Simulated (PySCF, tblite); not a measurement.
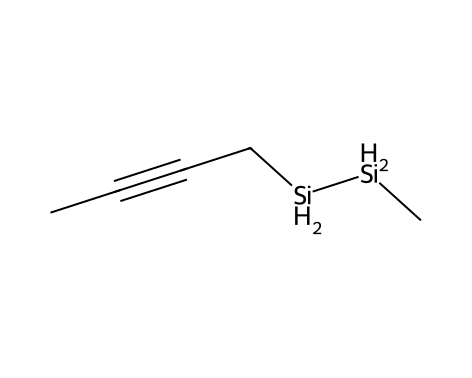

2D structure.

Question: Write the SMILES.

Answer: CC#CC[SiH2][SiH2]C

Question: Give the formula, hydrogens included.

Answer: C5H12Si2.

Question: An optimisation with GFN2-xTB gave a structure of which point group?

Answer: C1. Other conformers may differ.

The parts below concern this one geometry. Atoms keep their numbers from picture to picture. The geometry was computed by an optimisation with GFN2-xTB. A GFN2-xTB frequency run at this geometry shows a minimum.

**Electronic properties**

A GFN2-xTB frequency run at this geometry shows a minimum. Level of theory: PBE0/pcSseg-1, gas phase (PySCF 2.14.0).

Computed properties:

- dipole moment: 0.88 D
- HOMO energy (Kohn–Sham orbital): −6.96 eV
- LUMO energy (Kohn–Sham orbital): 0.17 eV
- HOMO–LUMO gap: 7.13 eV

**NMR shielding**

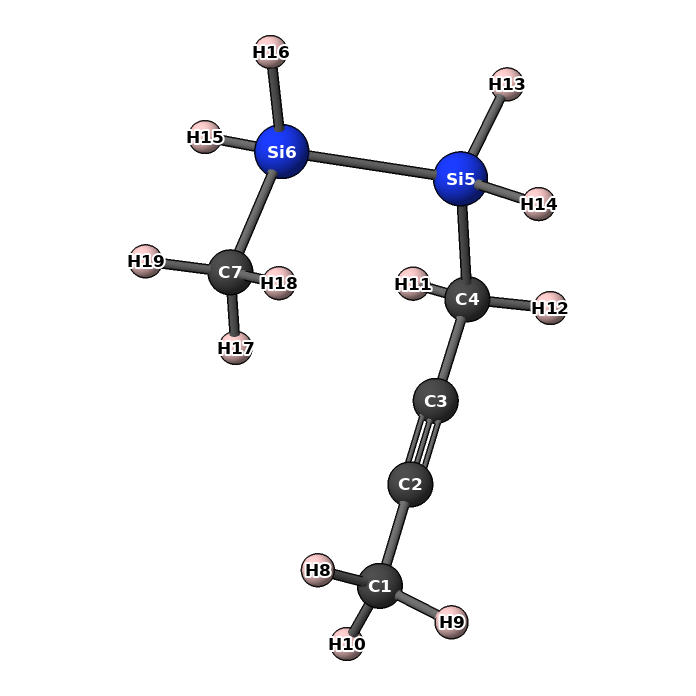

The questions are on isotropic NMR shieldings of the Si atoms. A GFN2-xTB frequency run at this geometry shows a minimum. Method: GIAO PBE0/pcSseg-1 NMR shielding, non-relativistic, gas phase (PySCF 2.14.0).

List the isotropic NMR shieldings of the Si atoms.

```csv
atom,σ (ppm)
Si5,423.6
Si6,427.5
```

**Bond orders**

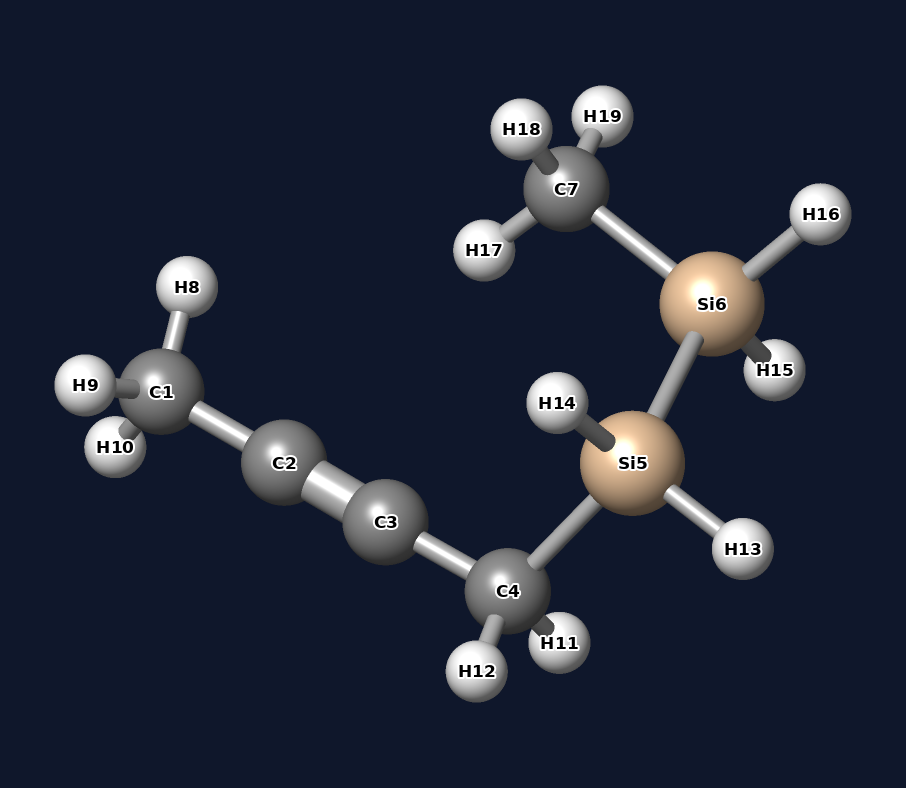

The thickness of each stick grows with its Mayer bond order. A GFN2-xTB frequency run at this geometry shows a minimum. Method: PBE0/pcSseg-1 (PySCF 2.14.0).

Question: Which bond between heavy atoms has the highest Mayer bond order?

Answer: C2–C3, 2.60, at a length of 1.199 Å.

List the Mayer bond orders of C1–C2, C2–C3, C3–C4, C4–Si5, Si5–Si6, Si6–C7 (bonds between heavy atoms, one of each equivalent set).

```
   bond  Mayer order  length (Å)
  C1–C2         1.23       1.449
  C2–C3         2.60       1.199
  C3–C4         1.14       1.443
 C4–Si5         0.87       1.920
Si5–Si6         0.92       2.315
 Si6–C7         0.96       1.900
```

**Charges**

The questions are on ESP-fitted charges. A GFN2-xTB frequency run at this geometry shows a minimum. Properties computed with PBE0/pcSseg-1, gas phase (PySCF 2.14.0).

Give the ESP-fitted charges atom by atom.

```csv
atom,value (e)
C1,−0.44
C2,0.06
C3,−0.23
C4,−0.21
Si5,0.18
Si6,0.39
C7,−0.43
H8,0.15
H9,0.16
H10,0.16
H11,0.12
H12,0.14
H13,−0.10
H14,−0.05
H15,−0.11
H16,−0.13
H17,0.12
H18,0.10
H19,0.11
```

The geometry is semi-empirical. Around Si such bond lengths and angles can be off by a tenth of an ångström or more and by several degrees, and values that hang on the shape move with them.

Wall-clock with 19 atoms in the input: PBE0/pcSseg-1 NMR shielding in PySCF, 76 s, on one thread of Arm Neoverse N1. The hosts were shared with other jobs, which can slow a run.
